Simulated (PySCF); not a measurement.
## Electronic structure of C5H17B2NSi in real space

Input

```
{"job": {"kind": "nmr", "xc": "PBE0", "basis": "pcSseg-1"}, "charge": 0, "multiplicity": 1}
C      2.848806    -1.270539     0.535099
B      1.974751    -0.267856    -0.330058
C      2.776746     0.858975    -1.111238
B      0.337008    -0.430922    -0.493251
N     -0.595258     0.247478     0.321352
Si    -0.180402     1.321364     1.628849
C     -2.040650     0.095243     0.114318
C     -2.482838    -1.342106     0.379068
C     -2.455124     0.561060    -1.279655
H      3.179166    -2.075899    -0.123307
H      3.752871    -0.818488     0.940889
H      2.308445    -1.742423     1.353873
H      2.343415     1.109150    -2.078048
H      3.830813     0.630986    -1.262821
H      2.735473     1.772872    -0.516508
H     -0.102696    -1.139053    -1.334570
H     -0.907808     0.881559     2.828685
H     -0.613803     2.682845     1.279156
H      1.259403     1.257844     1.845815
H     -2.551883     0.741210     0.841031
H     -3.560530    -1.433939     0.263246
H     -2.212328    -1.633070     1.391805
H     -1.995107    -2.020433    -0.315084
H     -2.001663    -0.064557    -2.042738
H     -2.130981     1.587001    -1.438459
H     -3.536873     0.514312    -1.384173
```

Launched as:

```sh
OMP_NUM_THREADS=1 python probes_run.py task.json out
```

Geometry: GFN2-xTB.

Computed with PySCF, PBE0/pcSseg-1, SCF density, gas phase, non-relativistic.

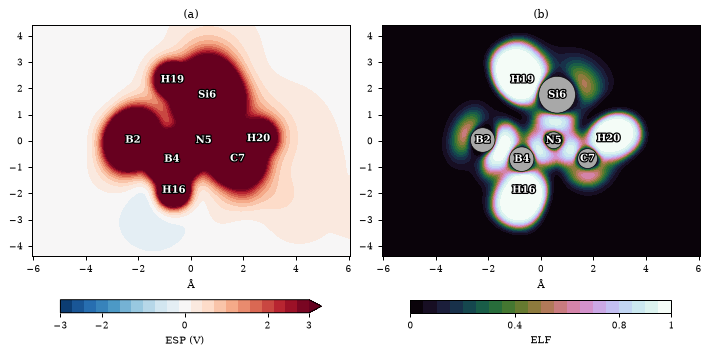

Figure 1. (a) electrostatic potential; (b) ELF on the plane of atoms B4, N5 and C7. Grey discs cover the atomic cores in the ELF map.

What does the map show?

The plane passes through B, N, Si, C and H nuclei.
B–N (1.41 Å): the ELF peaks at about 0.90 between the atoms; a polar covalent bond.
C–N (1.47 Å): the ELF peaks at about 0.90 between the atoms: localised, covalent bonding.
B–B (1.65 Å): the ELF peaks at about 1 between the atoms, as expected for a covalent bond.
Si–N (1.74 Å): the ELF peaks at about 0.90 between the atoms (a polar covalent bond).
C–H (1.10 Å): the ELF climbs to about 1 towards the hydrogen, as it does in any bond to H (a covalent bond by its length).
In this plane, outside the dense part of the molecule, the potential is most negative (−0.3 V) near H16.

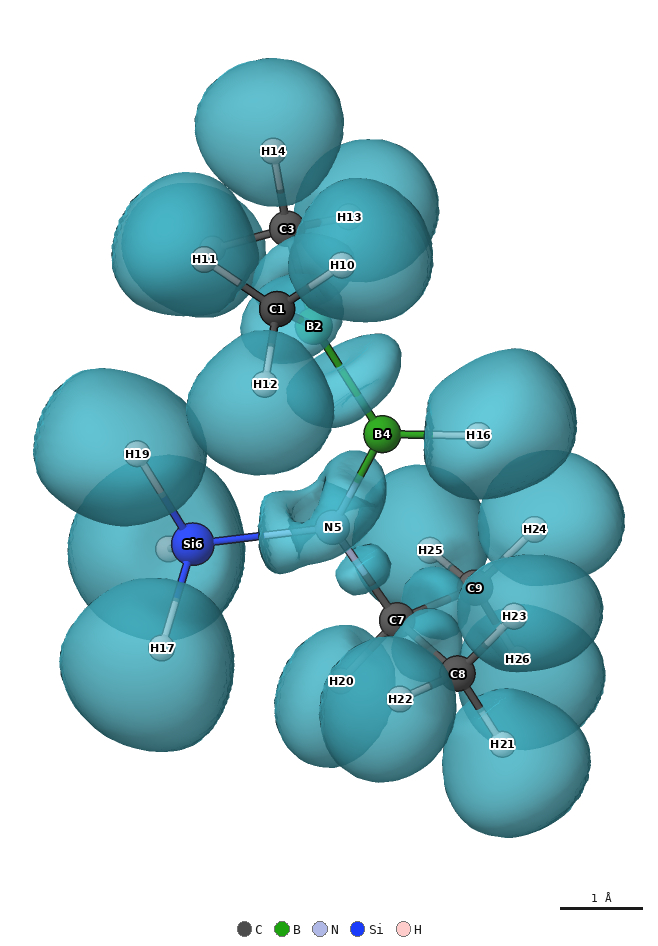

Figure 2. Isosurface of the electron localisation function at 0.8 (cyan), seen at an oblique angle. Only the valence region is drawn (cores and ρ < 0.01 e/Å³ removed).

Identify the bonds, lone pairs and shells in this picture.

The ELF exceeds this value in one region between bonded B–B atoms (shared pairs), two regions between bonded B–C atoms (shared pairs), two regions between bonded C–C atoms (shared pairs), one region between bonded C–N atoms (shared pairs), 17 regions around hydrogen nuclei and one region on N in which the atom's valence shell and bonds are merged.

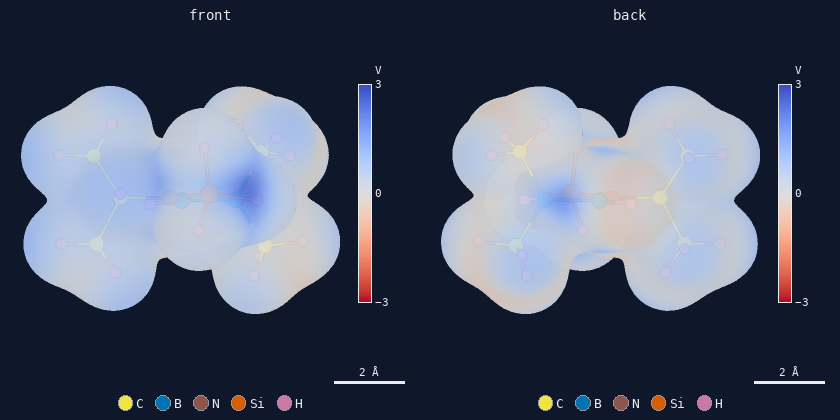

Figure 3. The electrostatic potential painted on the density surface at 0.004 e/bohr³, seen from the front and from behind; the colour scale runs from red (negative) to blue (positive).

Which sites attract a positive test charge, and which a negative one?

A positive charge is drawn to the negative regions and a negative charge to the positive ones. The most negative region (about −0.3 V) lies over N5 and H16, the most positive (about +2.1 V) over Si6.

How polar is the molecule by this calculation?

Its dipole moment is 1.17 D.

Cost: the PBE0/pcSseg-1 NMR shielding run behind this (26 atoms in its input) took 97 s of wall time on one thread of Arm Neoverse V1, with a peak memory of 1.2 GiB. The host was shared with other jobs, which can slow a run.
